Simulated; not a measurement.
```json
{"atom": "C", "x (Å)": "1.1467", "y (Å)": "-1.6323", "z (Å)": "-0.4080"}
{"atom": "C", "x (Å)": "0.0425", "y (Å)": "-1.6068", "z (Å)": "0.3033"}
{"atom": "C", "x (Å)": "-1.1251", "y (Å)": "-1.4206", "z (Å)": "0.8940"}
{"atom": "O", "x (Å)": "-1.9003", "y (Å)": "-0.3836", "z (Å)": "0.6119"}
{"atom": "In", "x (Å)": "-0.7692", "y (Å)": "0.7062", "z (Å)": "-0.7922"}
{"atom": "C", "x (Å)": "0.3825", "y (Å)": "2.1703", "z (Å)": "0.2430"}
{"atom": "H", "x (Å)": "2.0722", "y (Å)": "-1.1748", "z (Å)": "-0.0566"}
{"atom": "H", "x (Å)": "1.2093", "y (Å)": "-2.1618", "z (Å)": "-1.3592"}
{"atom": "H", "x (Å)": "-1.4866", "y (Å)": "-2.1225", "z (Å)": "1.6471"}
{"atom": "H", "x (Å)": "-1.3060", "y (Å)": "0.3556", "z (Å)": "-2.3746"}
{"atom": "H", "x (Å)": "0.6204", "y (Å)": "1.7835", "z (Å)": "1.2338"}
{"atom": "H", "x (Å)": "1.3046", "y (Å)": "2.3947", "z (Å)": "-0.2936"}
{"atom": "H", "x (Å)": "-0.1912", "y (Å)": "3.0921", "z (Å)": "0.3511"}
```

Geometry: PBE0-D4/def2-TZVP; core potentials replace the inner electrons of In.

Theory: RKS PBE0-D4/def2-TZVPP.

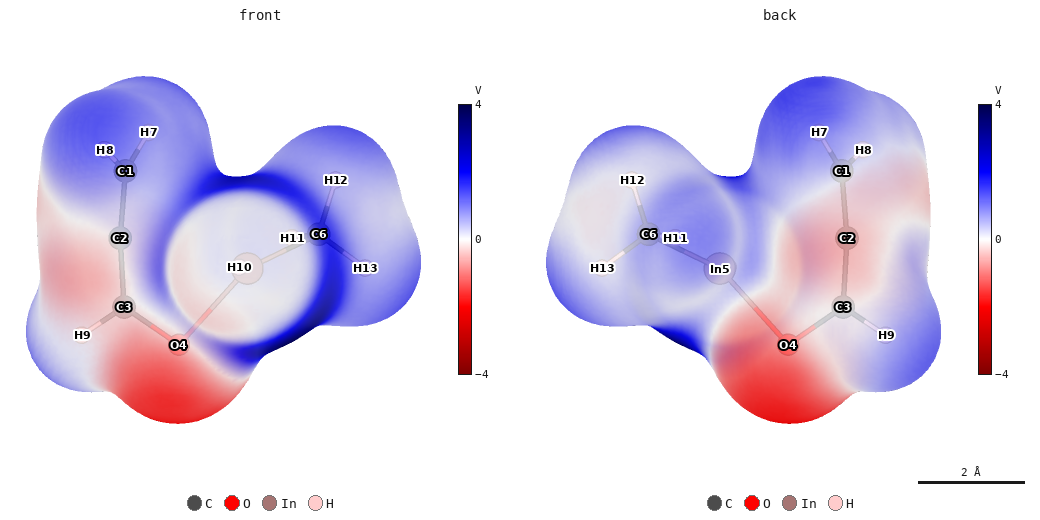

C4H7InO (SMILES C=C=C[O][InH][CH3]). The molecular electrostatic potential painted on the density surface at 0.004 e/bohr³, seen from the front and from behind; the colour scale runs from red (negative) to blue (positive).

> Where is the surface potential most negative and most positive?

The most negative region (about −1.9 V) lies over O4, the most positive (about +3.6 V) over In5. O4 is a likely acceptor of a hydrogen bond.

Time and hardware: the PBE0-D4/def2-TZVPP single point behind this (13 atoms in its input) took 8.1 s of wall time on one NVIDIA H100 GPU, with 2 threads of AMD EPYC 7R13. The command was `dft run in.yaml --threads 2 --pin off --events-out ev --progress --plain --max-ram 32768MiB --backend cuda --devices 0, --max-vram 18GiB`. The host and GPU were shared, and the program was a development build.
